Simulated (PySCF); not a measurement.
**NMR shielding calculation, with input and output: C4H4F3N**

System: C4H4F3N.
Method: GIAO PBE0/pcSseg-1 NMR shielding, non-relativistic, gas phase (PySCF 2.14.0).

The geometry comes from this level: GFN2-xTB, NEB image 0 of 0 to 8. It belongs to a series of runs on one base structure; here: NEB image 0 of 0 to 8. Figures and captions count atoms from 1; the log counts them from 0 in places.

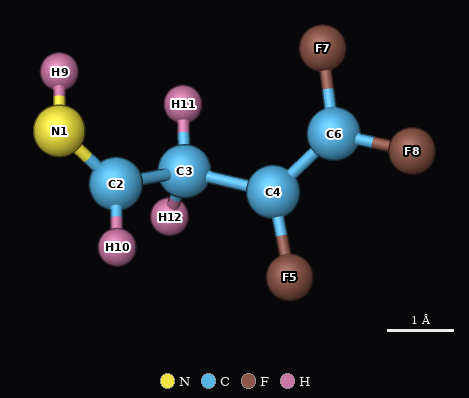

**Figure 1.** The input geometry (ball-and-stick view, seen on its broad side; atoms are numbered from 1 in the order of the input).

Input file
```
{"job": {"kind": "nmr", "xc": "PBE0", "basis": "pcSseg-1", "pop": false}, "charge": 0, "multiplicity": 1}
N     -2.266900     0.207900     0.978500
C     -1.526200    -0.185000     0.057400
C     -0.309200     0.517400    -0.520800
C      0.866200    -0.400700    -0.522900
F      0.831900    -1.385300    -1.440600
C      1.889100    -0.348000     0.322300
F      1.999900     0.592000     1.256800
F      2.926300    -1.169500     0.351700
H     -2.022600     1.103000     1.400100
H     -1.767000    -1.138200    -0.402700
H     -0.077700     1.418400     0.049100
H     -0.542600     0.787300    -1.554900
```

The first line tells a small driver script what to run in PySCF; the rest is the geometry in Å.

Run on 1 CPU thread, shared host.

Launched with:
```bash
OMP_NUM_THREADS=1 python <driver script> task.json out
```

Output
```
coarse grid: 11144 points
cycle   1  E = -508.2941538957  dE =  1.284e+00  |g| = 7.887e-01  |ddm| = 3.169e+00
cycle   2  E = -508.1357921840  dE =  1.584e-01  |g| = 1.246e+00  |ddm| = 1.431e+00
cycle   3  E = -508.4037438821  dE = -2.680e-01  |g| = 1.015e-01  |ddm| = 9.337e-01
cycle   4  E = -508.4049889867  dE = -1.245e-03  |g| = 6.835e-02  |ddm| = 1.057e-01
cycle   5  E = -508.4059614432  dE = -9.725e-04  |g| = 1.530e-02  |ddm| = 5.463e-02
cycle   6  E = -508.4060034366  dE = -4.199e-05  |g| = 5.811e-03  |ddm| = 1.559e-02
cycle   7  E = -508.4060097615  dE = -6.325e-06  |g| = 1.227e-03  |ddm| = 5.101e-03
final grid: 112128 points
cycle   8  E = -508.4696096171  dE = -4.129e-05  |g| = 7.397e-03  |ddm| = 2.468e-02
cycle   9  E = -508.4696023198  dE =  7.297e-06  |g| = 1.026e-02  |ddm| = 1.301e-02
cycle  10  E = -508.4696205820  dE = -1.826e-05  |g| = 1.065e-03  |ddm| = 7.291e-03
cycle  11  E = -508.4696207919  dE = -2.098e-07  |g| = 2.665e-04  |ddm| = 9.291e-04
cycle  12  E = -508.4696208023  dE = -1.047e-08  |g| = 1.570e-04  |ddm| = 2.854e-04
cycle  13  E = -508.4696208072  dE = -4.851e-09  |g| = 3.714e-05  |ddm| = 1.280e-04
cycle  14  E = -508.4696208075  dE = -2.951e-10  |g| = 6.238e-06  |ddm| = 3.412e-05
```

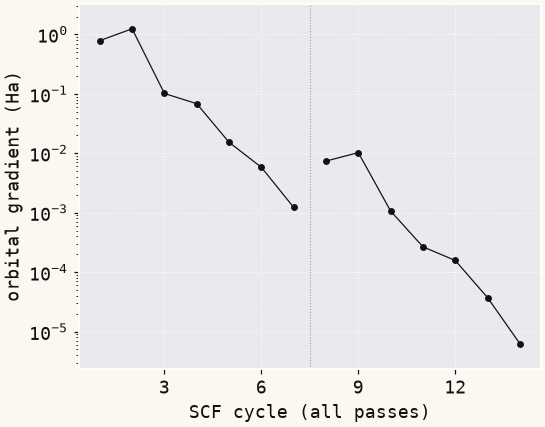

**Figure 2.** Convergence of the self-consistent field: orbital gradient against the SCF cycle. The dotted line marks the change from a coarse to the final integration grid. The first 7 cycles use a coarse grid, the final grid takes over at cycle 8, and the field converges after 14 cycles in all.

```
converged SCF energy = -508.4696208075

GIAO shielding tensors (ppm)
atom      isotropic    diamagn.    paramagn.     s11        s22        s33       span
  0 N      -94.870     320.969    -415.839   -418.638    -88.628    222.654    641.291
  1 C       19.155     252.013    -232.858    -96.258     27.149    126.574    222.832
  2 C      141.578     250.327    -108.749    125.456    137.651    161.627     36.171
  3 C       51.945     253.325    -201.380     10.893     61.739     83.203     72.310
  4 F      360.083     472.477    -112.394    294.247    372.179    413.823    119.576
  5 C       18.904     250.293    -231.389    -43.662     43.331     57.043    100.704
  6 F      294.629     475.259    -180.630    252.062    300.534    331.290     79.228
  7 F      275.396     469.540    -194.145    250.935    284.693    290.559     39.624
  8 H       20.810      33.454     -12.644     10.591     25.372     26.468     15.876
  9 H       23.795      29.058      -5.263     21.349     21.953     28.082      6.733
 10 H       29.069      32.103      -3.034     25.945     29.640     31.622      5.678
 11 H       28.404      29.324      -0.921     25.496     27.384     32.331      6.835
```

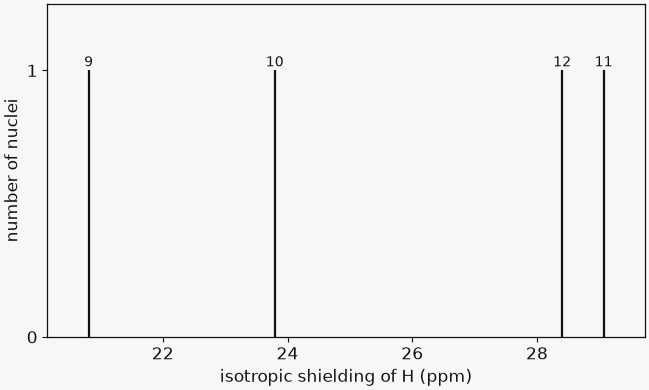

**Figure 3.** Isotropic shieldings of the hydrogen nuclei in this fixed geometry, labelled by atom number; shielding grows to the right, so chemical shift grows to the left. The least shielded is H9 (20.8 ppm), the most shielded H11 (29.1 ppm).

Results in brief

| quantity | value |
| --- | --- |
| outcome | converged |
| total energy | −508.469621 hartree |
| HOMO | −7.26 eV |
| LUMO | −0.45 eV |
| dipole moment | 2.12 D |
| isotropic shielding, N | −94.9 ppm |
| isotropic shielding, C | 18.9 to 141.6 ppm |
| isotropic shielding, F | 275.4 to 360.1 ppm |
| isotropic shielding, H | 20.8 to 29.1 ppm |
| wall time | 38 s |
| peak memory | 0.72 GiB |

Hardware used: one thread of AMD EPYC. The machine was shared with other jobs.
